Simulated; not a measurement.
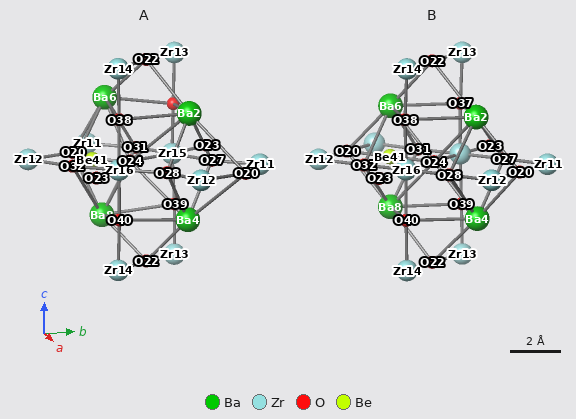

Two geometries of a defect cell of composition Ba$_{8}$Zr$_{8}$O$_{24}$Be, drawn at one scale. One is the start of a relaxation, the other its converged end. Style: ball-and-stick. Shown: the atoms within 5.0 Å of the atom that moves most (axes of the conventional cell (2 times the calculation's cell) (origin shifted)), slightly off an axis. Lengths and directions refer to the drawn axes.

Computed with DFT, PBEsol, PAW, plane waves. Settings: plane-wave cutoff 420 eV; k-point mesh 1 × 1 × 1; mesh shifted by (0.25, 0.25, 0.25); no spin polarisation; atoms relaxed in a fixed cell; force threshold 0.03 eV/Å; at most 80 steps.

### Which one is relaxed?

Structure A is the relaxed one. The largest moves, 0.73 Å, are those of O24 and Be41. O24 goes along [−2 −3 0]. By element the largest moves are O 0.73 Å, Be 0.72 Å, Ba 0.39 Å, Zr 0.11 Å. The cell stays as it was. Near-neighbour distances that change, for instance: Ba6–Ba8 4.162 → 3.480 Å, Ba2–O24 2.924 → 3.599 Å, Ba4–O20 2.969 → 3.610 Å, Ba2–O20 2.946 → 3.540 Å. Among the angles between lasting bonds that change: Zr11–O20–Zr12 179.6° → 141.1°, Zr15–O24–Zr16 178.9° → 141.8°, Ba6–O20–Ba8 89.7° → 121.5°. The energy falls by 5.901 eV per cell of the calculation in 16 geometry steps. Largest force component: 6.8 eV/Å at the start, 0.029 eV/Å at the end.

Limits of the set-up: the periodic images lie only 8.4 Å apart, so the values are limited by the cell's size.

Run time: the PBEsol relaxation behind this (41 atoms in its input) took 73 s on 7 threads of Arm Neoverse V2. Command: `dft run in.yaml --threads 7 --pin off --max-ram 13300MiB --runs-dir r --events-out ev --progress --plain`. The host was shared, and the program was a development build.
